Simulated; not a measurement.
**Geometry relaxation of CH₂NOSi (charge +1)**

System: CH₂NOSi, charge +1.
Method: B3LYP/def2-SVP, RKS.

The geometry comes from this level: PBE0-D4/def2-TZVP. Figures and captions count atoms from 1; the log counts them from 0 in places.

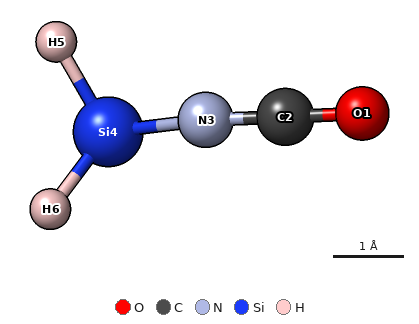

Figure 1. The structure as given in the input (ball-and-stick view, seen at a tilt; atoms are numbered from 1 in the order of the input). Bond lengths as drawn: C–N 1.19 Å, C–O 1.16 Å, H–Si 1.49 Å and N–Si 1.71 Å.

### Results in brief

| quantity | value |
| --- | --- |
| outcome | converged |
| total energy | −458.285583 hartree |
| basis functions | 70 |
| largest force | 0.000 eV/Å |
| SCF solution under orbital rotations | stable |
| hardware | 1 thread of Arm Neoverse V2, 112 GiB of memory available, shared host |
| wall time | 18 s |
| peak memory | 0.15 GiB |

### Input
```yaml
crystal:
  periodic: [false, false, false]
  atoms:
    - {symbol: O, position_ang: [1.089700, -2.025700, 1.610400]}
    - {symbol: C, position_ang: [0.648500, -1.177800, 0.945400]}
    - {symbol: N, position_ang: [0.216300, -0.284900, 0.279200]}
    - {symbol: Si, position_ang: [-0.683300, 0.591600, -0.875300]}
    - {symbol: H, position_ang: [0.261300, 1.214200, -1.839100]}
    - {symbol: H, position_ang: [-1.490500, 1.618700, -0.166800]}
basis:
  gaussian: {orbitals: def2-SVP}
total_charge: 1
hamiltonian: {xc: {name: B3LYP}}
relax: {}
```

Launched with:
```bash
dft run input.yaml --threads 1 --pin off --max-ram 3480MiB --events-out events.jsonl --progress --plain --runs-dir runs
```

### Output
```
The last accepted step is kept in runs//last_step.txt (removed where the run ends without a failure and the disk answers)
Functional definition: B3LYP
  name "B3LYP"
  parameter a0 = 0.2
  parameter ax = 0.72
  parameter ac = 0.81
  exchange = (1 - a0 - ax)*slater_x + ax*b88_x + a0*exact_x
  correlation = (1 - ac)*vwn_rpa_c + ac*lyp_c
744 factors; integrals over basis functions are off by at most 2.9e-4 eV
mean field evaluation 1: about -12456.9214 eV, gradient 7.8e1 eV
mean field evaluation 2: about -12391.0311 eV, gradient 1.6e2 eV
mean field evaluation 4: about -12467.9600 eV, gradient 2.9e1 eV
mean field evaluation 8: about -12469.6221 eV, gradient 5.0e-1 eV
mean field evaluation 16: about -12469.6448 eV, gradient 1.8e-5 eV
mean field -12469.64482065 eV, -458.2509949301 hartree, gradient 1.7e-5 eV, S^2 0.000000; 0 other end points of the search recorded, 0 dependent functions left out
the calculation of the forces begins
reference -12469.64501499 eV, -458.2510020721 hartree; 18, 18 occupied and 52, 52 virtual orbitals, 744 factors
relax step   1: F+E_penalty+E_count = -12469.64482065 eV  Δ(F+E_penalty+E_count) = +0.000e0 eV  max|allowed force component| = 3.356e0 eV/Å  Δτ_max = 0.0000 Å  (27 SCF iters, accepted)
these checks for a lower state are left out or cut short: starts, cluster_reference, orbital_swaps, neighbouring_geometries, increment
744 factors; integrals over basis functions are off by at most 3.0e-4 eV
mean field -12470.30614850 eV, -458.2752982802 hartree, gradient 1.8e-5 eV, S^2 0.000000; 0 other end points of the search recorded, 0 dependent functions left out
the calculation of the forces begins
reference -12470.30634650 eV, -458.2753055567 hartree; 18, 18 occupied and 52, 52 virtual orbitals, 744 factors
relax step   2: F+E_penalty+E_count = -12470.30614850 eV  Δ(F+E_penalty+E_count) = -6.613e-1 eV  max|allowed force component| = 1.557e0 eV/Å  Δτ_max = 0.1948 Å  (30 SCF iters, accepted)
these checks for a lower state are left out or cut short: starts, cluster_reference, orbital_swaps, neighbouring_geometries, increment
744 factors; integrals over basis functions are off by at most 2.9e-4 eV
mean field evaluation 32: about -12470.4551 eV, gradient 1.1e-5 eV
mean field -12470.45507655 eV, -458.2807712853 hartree, gradient 1.1e-5 eV, S^2 0.000000; 0 other end points of the search recorded, 0 dependent functions left out
the calculation of the forces begins
reference -12470.45527267 eV, -458.2807784925 hartree; 18, 18 occupied and 52, 52 virtual orbitals, 744 factors
relax step   3: F+E_penalty+E_count = -12470.45507655 eV  Δ(F+E_penalty+E_count) = -1.489e-1 eV  max|allowed force component| = 1.505e0 eV/Å  Δτ_max = 0.0714 Å  (30 SCF iters, accepted)
these checks for a lower state are left out or cut short: starts, cluster_reference, orbital_swaps, neighbouring_geometries, increment
744 factors; integrals over basis functions are off by at most 2.8e-4 eV
mean field -12470.57806384 eV, -458.2852909847 hartree, gradient 2.5e-5 eV, S^2 0.000000; 0 other end points of the search recorded, 0 dependent functions left out
the calculation of the forces begins
reference -12470.57825912 eV, -458.2852981612 hartree; 18, 18 occupied and 52, 52 virtual orbitals, 744 factors
relax step   4: F+E_penalty+E_count = -12470.57806384 eV  Δ(F+E_penalty+E_count) = -1.230e-1 eV  max|allowed force component| = 5.112e-1 eV/Å  Δτ_max = 0.1299 Å  (29 SCF iters, accepted)
these checks for a lower state are left out or cut short: starts, cluster_reference, orbital_swaps, neighbouring_geometries, increment
744 factors; integrals over basis functions are off by at most 2.8e-4 eV
mean field -12470.58567185 eV, -458.2855705740 hartree, gradient 2.3e-5 eV, S^2 0.000000; 0 other end points of the search recorded, 0 dependent functions left out
the calculation of the forces begins
reference -12470.58586743 eV, -458.2855777614 hartree; 18, 18 occupied and 52, 52 virtual orbitals, 744 factors
relax step   5: F+E_penalty+E_count = -12470.58567185 eV  Δ(F+E_penalty+E_count) = -7.608e-3 eV  max|allowed force component| = 1.023e-1 eV/Å  Δτ_max = 0.0114 Å  (30 SCF iters, accepted)
these checks for a lower state are left out or cut short: starts, cluster_reference, orbital_swaps, neighbouring_geometries, increment
744 factors; integrals over basis functions are off by at most 2.8e-4 eV
mean field -12470.58582091 eV, -458.2855760517 hartree, gradient 1.1e-5 eV, S^2 0.000000; 0 other end points of the search recorded, 0 dependent functions left out
the calculation of the forces begins
reference -12470.58601655 eV, -458.2855832413 hartree; 18, 18 occupied and 52, 52 virtual orbitals, 744 factors
relax step   6: F+E_penalty+E_count = -12470.58582091 eV  Δ(F+E_penalty+E_count) = -1.491e-4 eV  max|allowed force component| = 1.006e-2 eV/Å  Δτ_max = 0.0017 Å  (24 SCF iters, accepted)
these checks for a lower state are left out or cut short: starts, cluster_reference, orbital_swaps, neighbouring_geometries, increment
744 factors; integrals over basis functions are off by at most 2.8e-4 eV
mean field -12470.58582368 eV, -458.2855761534 hartree, gradient 4.5e-5 eV, S^2 0.000000; 0 other end points of the search recorded, 0 dependent functions left out
the calculation of the forces begins
reference -12470.58601931 eV, -458.2855833430 hartree; 18, 18 occupied and 52, 52 virtual orbitals, 744 factors
relax step   7: F+E_penalty+E_count = -12470.58582368 eV  Δ(F+E_penalty+E_count) = -2.768e-6 eV  max|allowed force component| = 2.692e-4 eV/Å  Δτ_max = 0.0012 Å  (20 SCF iters, accepted)
744 factors; integrals over basis functions are off by at most 2.8e-4 eV
mean field evaluation 64: about -12470.5546 eV, gradient 1.9e0 eV
```

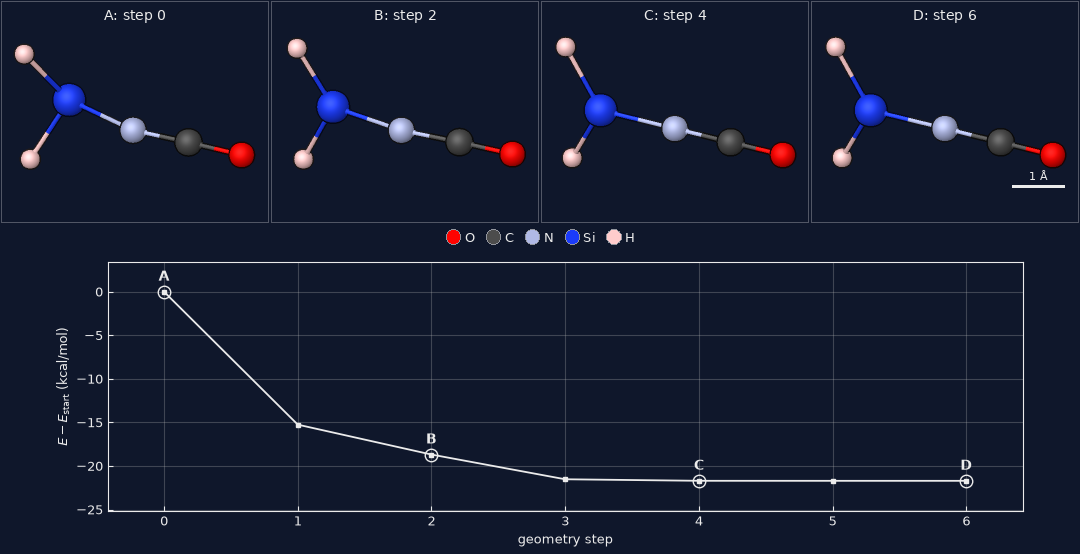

Figure 2. Frames of the relaxation (ball-and-stick view, seen at a tilt) above the curves, on which the letters mark them (the first geometry is step 0 here and step 1 in the log).

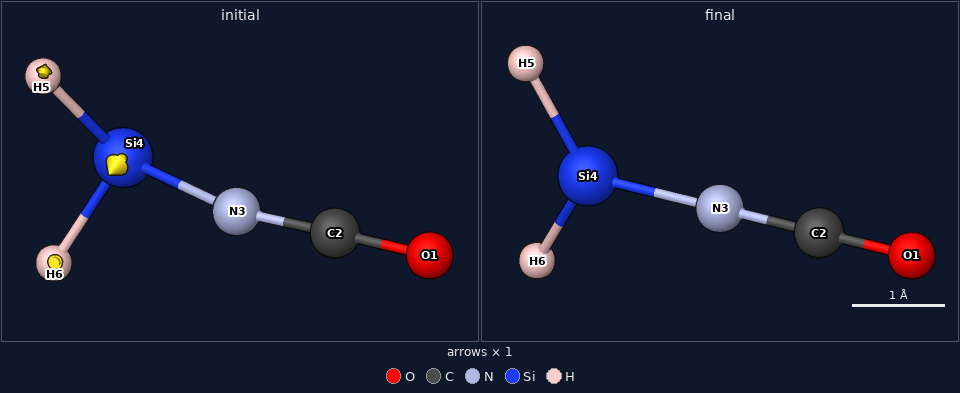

Figure 3. Before (left) and after (right) the relaxation, at one scale (ball-and-stick view, seen at a tilt). The yellow arrows give the displacements, at true length. The energy falls by 21.7 kcal/mol in 6 geometry steps. Largest force component: 3.4 eV/Å at the start, 0.00027 eV/Å at the end. The largest move after the best rigid fit is that of Si4, 0.39 Å. By element the largest moves are Si 0.39 Å, H 0.17 Å, N 0.07 Å, C 0.04 Å, O 0.02 Å. Among the contacts that change: N3–Si4 1.706 → 1.633 Å, C2–N3 1.195 → 1.227 Å, O1–C2 1.164 → 1.146 Å, Si4–H5 1.486 → 1.472 Å. Among the angles that change: C2–N3–Si4 162.2° → 180.0°, H5–Si4–H6 111.4° → 123.3°, N3–Si4–H5 108.6° → 118.4°. (Atoms are counted from 1 in the order of the input.)

```
mean field -12470.58582368 eV, -458.2855761534 hartree, gradient 4.5e-5 eV, S^2 0.000000; 1 other end points of the search recorded, 0 dependent functions left out
the calculation of the forces begins
reference -12470.58601931 eV, -458.2855833430 hartree; 18, 18 occupied and 52, 52 virtual orbitals, 744 factors
Total energy: -12470.58601931 eV, -458.2855833430 hartree
Atom 0 at     1.090769    -2.047485     1.617988 Å, force    -0.000147     0.000210    -0.000214 eV/Å
Atom 1 at     0.650743    -1.220491     0.958032 Å, force     0.000154    -0.000021     0.000269 eV/Å
Atom 2 at     0.179563    -0.334950     0.251397 Å, force     0.000022    -0.000267    -0.000105 eV/Å
Atom 3 at    -0.447330     0.843233    -0.689259 Å, force    -0.000179     0.000167    -0.000079 eV/Å
Atom 4 at     0.208321     1.134877    -1.974958 Å, force     0.000212    -0.000080    -0.000062 eV/Å
Atom 5 at    -1.640066     1.560916    -0.209401 Å, force    -0.000063    -0.000009     0.000191 eV/Å
Dipole moment:    -0.449004     0.843879    -0.673653 e Å
```

### Trajectory as extended XYZ (Å, eV, eV/Å), 7 frames, from step=1 to step=7
```
6
Properties=species:S:1:pos:R:3:forces:R:3 step=1 energy=-12469.64482
O     1.0897   -2.0257    1.6104   -0.5386   1.0776  -0.8218
C     0.6485   -1.1778    0.9454    1.7229  -3.3556   2.6075
N     0.2163   -0.2849    0.2792   -2.3897   2.2872  -3.0512
Si   -0.6833    0.5916   -0.8753    2.4679   1.2142   2.2899
H     0.2613    1.2142   -1.8391   -0.3685  -0.6728  -0.7630
H    -1.4905    1.6187   -0.1668   -0.8939  -0.5506  -0.2614
6
Properties=species:S:1:pos:R:3:forces:R:3 step=2 energy=-12470.30615
O     1.0746   -2.0664    1.6042   -0.1610   0.2317  -0.2234
C     0.6559   -1.2089    0.9607    0.3871  -0.4489   0.5119
N     0.2402   -0.2675    0.3004   -1.1868   0.6914  -1.4113
Si   -0.5714    0.7270   -0.7910    1.5573   0.4766   1.5186
H     0.2675    1.1575   -1.9633   -0.6023  -0.4053   0.0923
H    -1.6247    1.5944   -0.1571    0.0057  -0.5455  -0.4882
6
Properties=species:S:1:pos:R:3:forces:R:3 step=3 energy=-12470.45508
O     1.0680   -2.0498    1.5933   -0.1884   0.2733  -0.2618
C     0.6456   -1.1986    0.9475   -0.0610   0.5766  -0.2025
N     0.2138   -0.2544    0.2700    0.2897  -1.5051   0.6615
Si   -0.5266    0.7687   -0.7543    0.6199   0.5627   0.5145
H     0.2450    1.1218   -1.9341   -0.0973  -0.0087  -0.5765
H    -1.6039    1.5483   -0.1686   -0.5629   0.1012  -0.1351
6
Properties=species:S:1:pos:R:3:forces:R:3 step=4 energy=-12470.57806
O     1.0851   -2.0433    1.6108    0.0494  -0.1006   0.0757
C     0.6477   -1.2141    0.9533    0.2834  -0.5112   0.4203
N     0.1833   -0.3310    0.2546   -0.1439   0.2538  -0.2118
Si   -0.4421    0.8357   -0.6819   -0.2512   0.4616  -0.3753
H     0.2110    1.1306   -1.9769   -0.0552  -0.0319   0.1279
H    -1.6430    1.5581   -0.2062    0.1174  -0.0717  -0.0370
6
Properties=species:S:1:pos:R:3:forces:R:3 step=5 energy=-12470.58567
O     1.0893   -2.0477    1.6163    0.0025  -0.0026   0.0031
C     0.6505   -1.2191    0.9574    0.0549  -0.1023   0.0824
N     0.1810   -0.3334    0.2528   -0.0550   0.0975  -0.0816
Si   -0.4471    0.8432   -0.6890    0.0044  -0.0086   0.0077
H     0.2078    1.1336   -1.9741    0.0096   0.0050  -0.0183
H    -1.6396    1.5595   -0.2097   -0.0164   0.0109   0.0066
6
Properties=species:S:1:pos:R:3:forces:R:3 step=6 energy=-12470.58582
O     1.0904   -2.0482    1.6176    0.0016  -0.0011   0.0019
C     0.6510   -1.2204    0.9582   -0.0057   0.0097  -0.0080
N     0.1802   -0.3341    0.2521    0.0042  -0.0101   0.0065
Si   -0.4472    0.8433   -0.6891   -0.0014   0.0022  -0.0020
H     0.2080    1.1346   -1.9752    0.0005  -0.0004   0.0010
H    -1.6403    1.5608   -0.2098    0.0008  -0.0004   0.0007
6
Properties=species:S:1:pos:R:3:forces:R:3 step=7 energy=-12470.58582
O     1.0908   -2.0475    1.6180   -0.0001   0.0002  -0.0002
C     0.6507   -1.2205    0.9580    0.0002   0.0000   0.0003
N     0.1796   -0.3350    0.2514    0.0000  -0.0003  -0.0001
Si   -0.4473    0.8432   -0.6893   -0.0002   0.0002  -0.0001
H     0.2083    1.1349   -1.9750    0.0002  -0.0001  -0.0001
H    -1.6401    1.5609   -0.2094   -0.0001   0.0000   0.0002
```

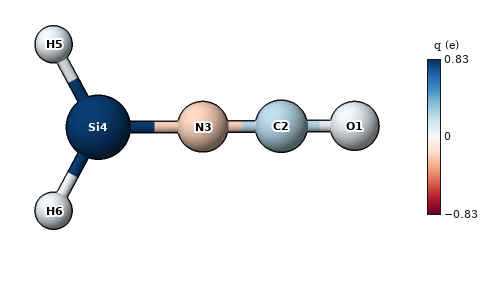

Figure 4. Mulliken charges, as the colour of each atom (ball-and-stick view, seen on its broad side; atoms are numbered from 1 in the order of the input). By element: O +0.06, C +0.23, N −0.19, Si +0.79 and H +0.06 e.
